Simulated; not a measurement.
Nudged elastic band, with input and output: BSiH7O

- system: BSiH7O
- method: RKS PBE-D4/def2-SVP

It belongs to a series of runs on one base structure; here: band between the two ends. Figures and captions count atoms from 1; the log counts them from 0 in places.

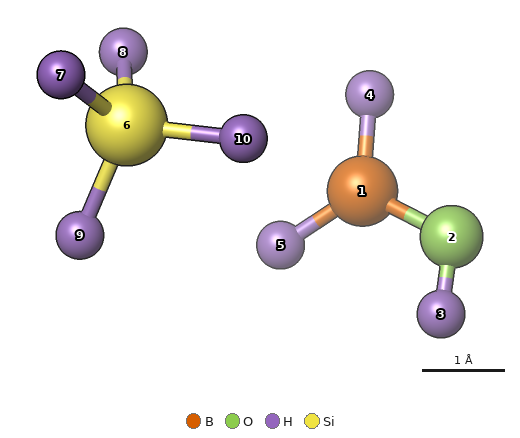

**Figure 1.** The input geometry (ball-and-stick view, seen at a tilt; atoms are numbered from 1 in the order of the input).

**The input**
```yaml
crystal:
  periodic: [false, false, false]
  atoms:
    - { symbol: B, position_ang: [-0.072933, -0.526141, 0.169961] }
    - { symbol: O, position_ang: [-0.281335, -1.479915, 1.111851] }
    - { symbol: H, position_ang: [-1.199805, -1.488529, 1.438326] }
    - { symbol: H, position_ang: [1.053496, -0.455958, -0.283846] }
    - { symbol: H, position_ang: [-0.981132, 0.203119, -0.205574] }
    - { symbol: Si, position_ang: [0.218578, 2.900563, 1.083965] }
    - { symbol: H, position_ang: [0.74069, 4.107086, 1.815781] }
    - { symbol: H, position_ang: [0.933869, 2.758496, -0.228143] }
    - { symbol: H, position_ang: [-1.257535, 3.061966, 0.846702] }
    - { symbol: H, position_ang: [0.458407, 1.674015, 1.923675] }
basis:
  gaussian: { orbitals: def2-SVP }
hamiltonian:
  xc: pbe
  dispersion: d4
neb:
  order_check: false
  images: 7
  f_tol: 0.05
  max_iterations: 60
  final_atoms:
    - { symbol: B, position_ang: [0.14188201, 0.35934704, 0.12956985] }
    - { symbol: O, position_ang: [-0.23634951, -0.41877072, 1.58273694] }
    - { symbol: H, position_ang: [-1.1505818, -0.16877895, 1.8304457] }
    - { symbol: H, position_ang: [1.28008871, -0.03030592, -0.09339098] }
    - { symbol: H, position_ang: [-0.70045863, -0.08498146, -0.63827452] }
    - { symbol: Si, position_ang: [0.01067051, 2.34973661, 0.52659149] }
    - { symbol: H, position_ang: [0.81409964, 2.71587115, 1.76905633] }
    - { symbol: H, position_ang: [0.51216581, 3.24743333, -0.57774727] }
    - { symbol: H, position_ang: [-1.39442664, 2.82033755, 0.86234688] }
    - { symbol: H, position_ang: [0.33520991, -0.03518664, 2.28136357] }
  initial_path:
    images:
      - { positions_ang: [[-0.072933, -0.526141, 0.169961], [-0.281335, -1.479915, 1.111851], [-1.199805, -1.488529, 1.438326], [1.053496, -0.455958, -0.283846], [-0.981132, 0.203119, -0.205574], [0.218578, 2.900563, 1.083965], [0.74069, 4.107086, 1.815781], [0.933869, 2.758496, -0.228143], [-1.257535, 3.061966, 0.846702], [0.458407, 1.674015, 1.923675]] }
      - { positions_ang: [[-0.04510484, -0.39415853, 0.12756926], [-0.21665354, -1.11023387, 1.27372187], [-1.1348781, -1.18966927, 1.59482712], [1.06232621, -0.33845211, -0.35251479], [-0.97855421, 0.15022092, -0.3116741], [0.18670642, 2.70901214, 0.99191409], [0.71054224, 3.62513692, 1.88078268], [0.93737054, 2.79959165, -0.21239331], [-1.25821235, 2.96819046, 0.81036663], [0.34875762, 1.53506369, 1.87009856]] }
      - { positions_ang: [[-0.01727668, -0.26217606, 0.08517751], [-0.15197208, -0.74055274, 1.43559273], [-1.0699512, -0.89080955, 1.75132824], [1.07115643, -0.22094622, -0.42118358], [-0.97597642, 0.09732284, -0.4177742], [0.15483485, 2.51746129, 0.89986318], [0.68039449, 3.14318785, 1.94578436], [0.94087208, 2.8406873, -0.19664363], [-1.2588897, 2.87441491, 0.77403125], [0.23910824, 1.39611238, 1.81652213]] }
      - { positions_ang: [[0.01055148, -0.13019358, 0.04278577], [-0.08729062, -0.37087161, 1.5974636], [-1.0050243, -0.59194982, 1.90782936], [1.07998664, -0.10344033, -0.48985237], [-0.97339863, 0.04442476, -0.52387429], [0.12296327, 2.32591043, 0.80781227], [0.65024673, 2.66123877, 2.01078604], [0.94437361, 2.88178295, -0.18089394], [-1.25956705, 2.78063937, 0.73769588], [0.12945887, 1.25716107, 1.76294569]] }
      - { positions_ang: [[0.03837963, 0.00178889, 0.00039402], [-0.02260916, -0.00119048, 1.75933447], [-0.9400974, -0.29309009, 2.06433048], [1.08881685, 0.01406556, -0.55852116], [-0.97082084, -0.00847333, -0.62997439], [0.09109169, 2.13435958, 0.71576136], [0.62009898, 2.1792897, 2.07578773], [0.94787515, 2.9228786, -0.16514426], [-1.26024439, 2.68686383, 0.7013605], [0.01980949, 1.11820976, 1.70936925]] }
      - { positions_ang: [[0.06425523, 0.09117843, 0.03268798], [-0.07604425, -0.10558554, 1.71518509], [-0.9927185, -0.26201231, 2.00585928], [1.13663482, 0.00297269, -0.44223862], [-0.90323029, -0.02760036, -0.63204942], [0.07098639, 2.18820383, 0.66846889], [0.66859914, 2.31343506, 1.99910488], [0.83894782, 3.00401728, -0.26829501], [-1.29378996, 2.72023226, 0.7416071], [0.09865959, 0.82986066, 1.85236783]] }
      - { positions_ang: [[0.09013082, 0.18056796, 0.06498194], [-0.12947933, -0.2099806, 1.67103571], [-1.0453396, -0.23093452, 1.94738809], [1.18445278, -0.00812018, -0.32595607], [-0.83563974, -0.04672739, -0.63412445], [0.0508811, 2.24204809, 0.62117643], [0.71709931, 2.44758042, 1.92242203], [0.73002048, 3.08515597, -0.37144576], [-1.32733552, 2.75360069, 0.78185369], [0.1775097, 0.54151156, 1.99536641]] }
      - { positions_ang: [[0.11600642, 0.2699575, 0.09727589], [-0.18291442, -0.31437566, 1.62688632], [-1.0979607, -0.19985673, 1.88891689], [1.23227074, -0.01921305, -0.20967353], [-0.76804918, -0.06585443, -0.63619949], [0.0307758, 2.29589235, 0.57388396], [0.76559948, 2.58172578, 1.84573918], [0.62109314, 3.16629465, -0.47459652], [-1.36088108, 2.78696912, 0.82210029], [0.2563598, 0.25316246, 2.13836499]] }
      - { positions_ang: [[0.14188201, 0.35934704, 0.12956985], [-0.23634951, -0.41877072, 1.58273694], [-1.1505818, -0.16877895, 1.8304457], [1.28008871, -0.03030592, -0.09339098], [-0.70045863, -0.08498146, -0.63827452], [0.01067051, 2.34973661, 0.52659149], [0.81409964, 2.71587115, 1.76905633], [0.51216581, 3.24743333, -0.57774727], [-1.39442664, 2.82033755, 0.86234688], [0.33520991, -0.03518664, 2.28136357]] }
```

Hardware: 1 thread of Intel Xeon (Granite Rapids), 32 GiB of memory available, shared host.

Run as:
```bash
dft run input.yaml --threads 1 --pin off --max-ram 2048MiB --backend cpu --events-out ev --progress --plain --runs-dir out
```

**Output**
```
Engine: dft, x86_64-unknown-linux-gnu
Functional definition: PBE
  parameter kappa = 0.804
  parameter beta = 0.06672455060314922
  exchange = pbe_x(kappa = kappa, mu = beta*pi^2/3)
  correlation = pbe_c(beta = beta)
899 factors; their error is unknown
mean field evaluation 1: about -10698.2499 eV, gradient 4.6e1 eV
mean field evaluation 2: about -10684.0983 eV, gradient 9.7e1 eV
mean field evaluation 4: about -10702.6333 eV, gradient 3.3e0 eV
mean field evaluation 8: about -10702.6179 eV, gradient 3.3e-2 eV
mean field -10702.61786829 eV, -393.3139521645 hartree, gradient 2.7e-5 eV, S^2 0.000000; 0 other end points of the search recorded, 0 dependent functions left out
the calculation of the forces begins
reference -10702.61790551 eV, -393.3139535324 hartree; 17, 17 occupied and 64, 64 virtual orbitals, 899 factors
899 factors; their error is unknown
mean field evaluation 16: about -10691.7533 eV, gradient 6.9e1 eV
mean field -10701.72982101 eV, -393.2813170292 hartree, gradient 2.9e-5 eV, S^2 0.000000; 0 other end points of the search recorded, 0 dependent functions left out
[... from here on the field's lines of each further geometry are left out, up to the last ...]
NEB iter   1: max|band force component| = 7.201e0 eV/Å  barrier→ = 4.4046 eV  barrier← = 3.5483 eV  Δτ_max = 0.2000 Å  (219 SCF iters)
NEB iter   2: max|band force component| = 3.336e0 eV/Å  barrier→ = 2.3627 eV  barrier← = 1.5064 eV  Δτ_max = 0.2000 Å  (215 SCF iters)
NEB iter   3: max|band force component| = 1.381e0 eV/Å  barrier→ = 2.0057 eV  barrier← = 1.1495 eV  Δτ_max = 0.2000 Å  (204 SCF iters)
NEB iter   4: max|band force component| = 2.004e0 eV/Å  barrier→ = 1.9375 eV  barrier← = 1.0813 eV  Δτ_max = 0.0998 Å  (202 SCF iters)
NEB iter   5: max|band force component| = 2.453e0 eV/Å  barrier→ = 1.8740 eV  barrier← = 1.0177 eV  Δτ_max = 0.0500 Å  (183 SCF iters)
NEB iter   6: max|band force component| = 1.548e0 eV/Å  barrier→ = 1.7185 eV  barrier← = 0.8623 eV  Δτ_max = 0.0931 Å  (187 SCF iters)
NEB iter   7: max|band force component| = 7.970e-1 eV/Å  barrier→ = 1.4761 eV  barrier← = 0.6199 eV  Δτ_max = 0.0998 Å  (182 SCF iters)
NEB iter   8: max|band force component| = 6.644e-1 eV/Å  barrier→ = 1.3992 eV  barrier← = 0.5429 eV  CI = image 5  Δτ_max = 0.1013 Å  (185 SCF iters)
NEB iter   9: max|band force component| = 1.046e0 eV/Å  barrier→ = 1.5225 eV  barrier← = 0.6663 eV  CI = image 5  Δτ_max = 0.1003 Å  (183 SCF iters)
NEB iter  10: max|band force component| = 7.532e-1 eV/Å  barrier→ = 1.5593 eV  barrier← = 0.7030 eV  CI = image 5  Δτ_max = 0.1996 Å  (181 SCF iters)
NEB iter  11: max|band force component| = 3.997e-1 eV/Å  barrier→ = 1.6210 eV  barrier← = 0.7648 eV  CI = image 5  Δτ_max = 0.2000 Å  (181 SCF iters)
NEB iter  12: max|band force component| = 5.045e-1 eV/Å  barrier→ = 1.6738 eV  barrier← = 0.8175 eV  CI = image 5  Δτ_max = 0.0785 Å  (182 SCF iters)
NEB iter  13: max|band force component| = 2.070e-1 eV/Å  barrier→ = 1.6542 eV  barrier← = 0.7980 eV  CI = image 5  Δτ_max = 0.0996 Å  (185 SCF iters)
NEB iter  14: max|band force component| = 8.938e-2 eV/Å  barrier→ = 1.6476 eV  barrier← = 0.7914 eV  CI = image 5  Δτ_max = 0.0323 Å  (186 SCF iters)
NEB iter  15: max|band force component| = 7.530e-2 eV/Å  barrier→ = 1.6460 eV  barrier← = 0.7897 eV  CI = image 5  Δτ_max = 0.0617 Å  (189 SCF iters)
NEB iter  16: max|band force component| = 5.080e-2 eV/Å  barrier→ = 1.6455 eV  barrier← = 0.7892 eV  CI = image 5  Δτ_max = 0.1080 Å  (189 SCF iters)
NEB iter  17: max|band force component| = 2.036e-1 eV/Å  barrier→ = 1.6452 eV  barrier← = 0.7889 eV  CI = image 5  Δτ_max = 0.0542 Å  (181 SCF iters)
NEB iter  18: max|band force component| = 3.763e-1 eV/Å  barrier→ = 1.6451 eV  barrier← = 0.7888 eV  CI = image 5  Δτ_max = 0.0272 Å  (169 SCF iters)
the calculation of the forces begins
reference -10701.70133436 eV, -393.2802701641 hartree; 17, 17 occupied and 64, 64 virtual orbitals, 899 factors
899 factors; their error is unknown
mean field evaluation 1152: about -10700.9444 eV, gradient 4.0e-4 eV
mean field -10700.94436248 eV, -393.2524519604 hartree, gradient 1.9e-5 eV, S^2 0.000000; 1 other end points of the search recorded, 0 dependent functions left out
the calculation of the forces begins
reference -10700.94439639 eV, -393.2524532066 hartree; 17, 17 occupied and 64, 64 virtual orbitals, 899 factors
NEB iter  19: max|band force component| = 4.446e-2 eV/Å  barrier→ = 1.6451 eV  barrier← = 0.7888 eV  CI = image 5  Δτ_max = 0.0000 Å  (340 SCF iters)
```

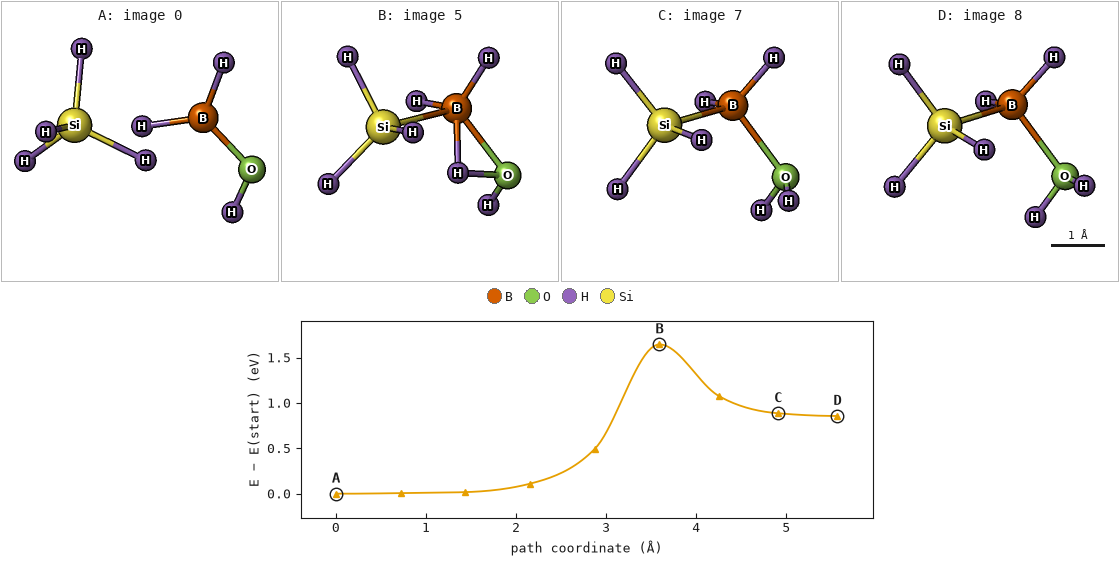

**Figure 2.** Images of the last band (counted from 0; ball-and-stick, seen at a tilt) above the energy along the path; the line is a cubic interpolation that uses the forces. The highest image is number 5, 1.645 eV above the start and 0.789 eV above the end (the climbing image); the end lies 0.856 eV above the start. The path is 5.57 Å long. The band converged in 19 iterations.

```
Total energy: -10701.09004199 eV, -393.2578055838 hartree
Atom 0 at     0.164790     0.230208     0.338051 Å, force     0.004224    -0.006070    -0.007402 eV/Å
Atom 1 at    -0.184498    -0.571030     1.679701 Å, force     0.001668    -0.001477     0.001436 eV/Å
Atom 2 at    -1.126773    -0.822539     1.622774 Å, force    -0.000839     0.001256     0.001076 eV/Å
Atom 3 at     1.342964     0.110976     0.060378 Å, force    -0.000839     0.000955     0.000901 eV/Å
Atom 4 at    -0.676942     0.109468    -0.536644 Å, force    -0.000495    -0.000619     0.000788 eV/Å
Atom 5 at     0.064382     2.357169     0.753899 Å, force     0.000774     0.006240     0.000281 eV/Å
Atom 6 at     1.063259     2.934043     1.723364 Å, force     0.000832    -0.000186     0.000239 eV/Å
Atom 7 at     0.458698     2.752560    -0.643255 Å, force    -0.000345    -0.000260     0.000650 eV/Å
Atom 8 at    -1.283162     2.966141     1.056914 Å, force    -0.000694     0.000687     0.000436 eV/Å
Atom 9 at    -0.210418     0.687707     1.617515 Å, force    -0.004285    -0.000526     0.001595 eV/Å
Dipole moment:    -0.363152    -0.081642     0.183091 e Å
this run last wrote the band of iteration 19 to [file]
```

**The last band as extended XYZ (Å, eV, eV/Å)**
```
10
Properties=species:S:1:pos:R:3:forces:R:3 image=0 energy=-10702.73507
B    -0.0729   -0.5261    0.1700    0.0021  -0.0205   0.0019
O    -0.2813   -1.4799    1.1119   -0.0077   0.0278  -0.0146
H    -1.1998   -1.4885    1.4383    0.0022  -0.0074   0.0026
H     1.0535   -0.4560   -0.2838   -0.0028   0.0023   0.0034
H    -0.9811    0.2031   -0.2056    0.0075  -0.0027   0.0064
Si    0.2186    2.9006    1.0840   -0.0104   0.0014   0.0086
H     0.7407    4.1071    1.8158   -0.0058  -0.0158  -0.0053
H     0.9339    2.7585   -0.2281   -0.0033  -0.0010  -0.0001
H    -1.2575    3.0620    0.8467    0.0217  -0.0026   0.0059
H     0.4584    1.6740    1.9237   -0.0036   0.0184  -0.0088
10
Properties=species:S:1:pos:R:3:forces:R:3 image=1 energy=-10702.72936
B     0.0170   -0.5645    0.1843   -0.0077   0.0313   0.0353
O    -0.2526   -1.4244    1.1983    0.0053  -0.0107  -0.0223
H    -1.2057   -1.4869    1.3921   -0.0014  -0.0015   0.0063
H     1.1889   -0.4336   -0.1143   -0.0021  -0.0148  -0.0090
H    -0.8803    0.0329   -0.3943    0.0012  -0.0080  -0.0102
Si    0.1505    2.9273    1.0770   -0.0041  -0.0036   0.0010
H     0.9819    3.9504    1.7986   -0.0005   0.0049   0.0032
H     0.6805    2.7310   -0.3132    0.0064   0.0003  -0.0022
H    -1.2762    3.3962    1.0143   -0.0019  -0.0034  -0.0027
H     0.2083    1.6263    1.8299    0.0048   0.0056   0.0005
10
Properties=species:S:1:pos:R:3:forces:R:3 image=2 energy=-10702.71798
B     0.1046   -0.5136    0.2440   -0.0187  -0.0428   0.0017
O    -0.2283   -1.3063    1.2957    0.0056   0.0138  -0.0284
H    -1.1915   -1.4332    1.3710    0.0009  -0.0235   0.0079
H     1.2920   -0.3032    0.0806   -0.0006  -0.0081  -0.0004
H    -0.7501   -0.0761   -0.5144    0.0100   0.0021   0.0037
Si    0.0797    2.8819    1.0339   -0.0052   0.0042   0.0027
H     1.1366    3.6295    1.7949    0.0054   0.0235   0.0027
H     0.4858    2.7401   -0.4040    0.0028   0.0035   0.0022
H    -1.2290    3.6159    1.1227    0.0030   0.0139  -0.0019
H    -0.0876    1.5197    1.6483   -0.0032   0.0134   0.0097
10
Properties=species:S:1:pos:R:3:forces:R:3 image=3 energy=-10702.62493
B     0.1277   -0.3051    0.3230    0.0073  -0.1036  -0.0078
O    -0.2045   -1.1021    1.3821   -0.0134  -0.0414  -0.0733
H    -1.1700   -1.2021    1.4621    0.0040  -0.1089  -0.0046
H     1.3146   -0.0915    0.1475   -0.0029  -0.0702   0.0022
H    -0.7083    0.0665   -0.4915   -0.0133  -0.0400   0.0128
Si    0.0572    2.6964    0.9556   -0.0050   0.0627   0.0336
H     1.0900    3.3374    1.8336    0.0048   0.1129   0.0004
H     0.5088    2.6830   -0.4743   -0.0001   0.0033   0.0205
H    -1.2734    3.3806    1.0773    0.0075   0.0998  -0.0002
H    -0.1299    1.2915    1.4573    0.0111   0.0853   0.0165
10
Properties=species:S:1:pos:R:3:forces:R:3 image=4 energy=-10702.24136
B     0.1299   -0.0574    0.4005   -0.0485  -0.4703   0.0937
O    -0.1985   -0.8749    1.4889    0.0363  -0.4785  -0.2679
H    -1.1658   -0.9363    1.5733    0.0083  -0.1947   0.0138
H     1.3209    0.0833    0.1517   -0.0463  -0.0358   0.1105
H    -0.6715    0.1571   -0.5087   -0.0288   0.0372   0.0924
Si    0.0598    2.4962    0.8606   -0.0376   0.2405   0.1469
H     1.0865    3.0412    1.8012    0.0456   0.2161   0.0406
H     0.5020    2.6548   -0.5627   -0.0180  -0.1753   0.0654
H    -1.2935    3.1070    1.0554   -0.0374   0.2127   0.0099
H    -0.1575    1.0839    1.4126    0.1263   0.6482  -0.3054
10
Properties=species:S:1:pos:R:3:forces:R:3 image=5 energy=-10701.09001
B     0.1648    0.2302    0.3381    0.0042  -0.0061  -0.0074
O    -0.1845   -0.5710    1.6797    0.0017  -0.0015   0.0014
H    -1.1268   -0.8225    1.6228   -0.0008   0.0013   0.0011
H     1.3430    0.1110    0.0604   -0.0008   0.0010   0.0009
H    -0.6769    0.1095   -0.5366   -0.0005  -0.0006   0.0008
Si    0.0644    2.3572    0.7539    0.0008   0.0062   0.0003
H     1.0633    2.9340    1.7234    0.0008  -0.0002   0.0002
H     0.4587    2.7526   -0.6433   -0.0003  -0.0003   0.0006
H    -1.2832    2.9661    1.0569   -0.0007   0.0007   0.0004
H    -0.2104    0.6877    1.6175   -0.0043  -0.0005   0.0016
10
Properties=species:S:1:pos:R:3:forces:R:3 image=6 energy=-10701.65844
B     0.1783    0.3563    0.2328    0.0324   0.1321  -0.1013
O    -0.1764   -0.4467    1.6863   -0.0201   0.1384  -0.0041
H    -1.0842   -0.8073    1.6155    0.0192   0.0130  -0.0424
H     1.3161    0.0274   -0.0493    0.0007  -0.0868  -0.0679
H    -0.7063    0.0351   -0.5478    0.0191  -0.0830  -0.0353
Si    0.0972    2.3621    0.6282    0.0333   0.0068  -0.1376
H     1.0879    2.9006    1.6449   -0.0103  -0.0318  -0.0429
H     0.4291    2.9598   -0.7094    0.0151   0.2227  -0.0535
H    -1.2435    2.9294    1.0691    0.0241  -0.0420  -0.0336
H    -0.2859    0.4380    2.1024   -0.1135  -0.2695   0.5186
10
Properties=species:S:1:pos:R:3:forces:R:3 image=7 energy=-10701.84920
B     0.1639    0.3739    0.1770    0.0021   0.0005  -0.0077
O    -0.2166   -0.4289    1.6195   -0.0109   0.0059  -0.0093
H    -1.1901   -0.5168    1.6553   -0.0165   0.0415   0.0056
H     1.2936   -0.0151   -0.0801   -0.0005  -0.0070   0.0014
H    -0.6991   -0.0443   -0.5854    0.0052  -0.0133  -0.0063
Si    0.0705    2.3707    0.5430   -0.0034   0.0013  -0.0155
H     1.0235    2.8146    1.6423   -0.0128  -0.0106   0.0011
H     0.4271    3.1745   -0.6827    0.0026   0.0301   0.0040
H    -1.2839    2.8735    1.0135   -0.0079  -0.0083  -0.0131
H     0.0234    0.1525    2.3701    0.0423  -0.0402   0.0399
10
Properties=species:S:1:pos:R:3:forces:R:3 image=8 energy=-10701.87881
B     0.1419    0.3593    0.1296    0.0042  -0.0106  -0.0163
O    -0.2364   -0.4188    1.5827    0.0091   0.0164   0.0031
H    -1.1506   -0.1688    1.8304   -0.0043   0.0011   0.0011
H     1.2801   -0.0303   -0.0934    0.0004   0.0030   0.0056
H    -0.7005   -0.0850   -0.6383   -0.0006   0.0013   0.0005
Si    0.0107    2.3497    0.5266   -0.0026   0.0092   0.0157
H     0.8141    2.7159    1.7691   -0.0020  -0.0007  -0.0073
H     0.5122    3.2474   -0.5777   -0.0027  -0.0071  -0.0015
H    -1.3944    2.8203    0.8623    0.0056  -0.0035   0.0018
H     0.3352   -0.0352    2.2814   -0.0071  -0.0091  -0.0026
```

**Key numbers**

| quantity | value |
| --- | --- |
| outcome | converged |
| highest image above the start | 1.645 eV |
| highest image above the end | 0.789 eV |
| wall time | 2.2 min |
| peak memory | 0.16 GiB |

**Notes**

Whether the highest image is a saddle point, and of what order, was not checked.
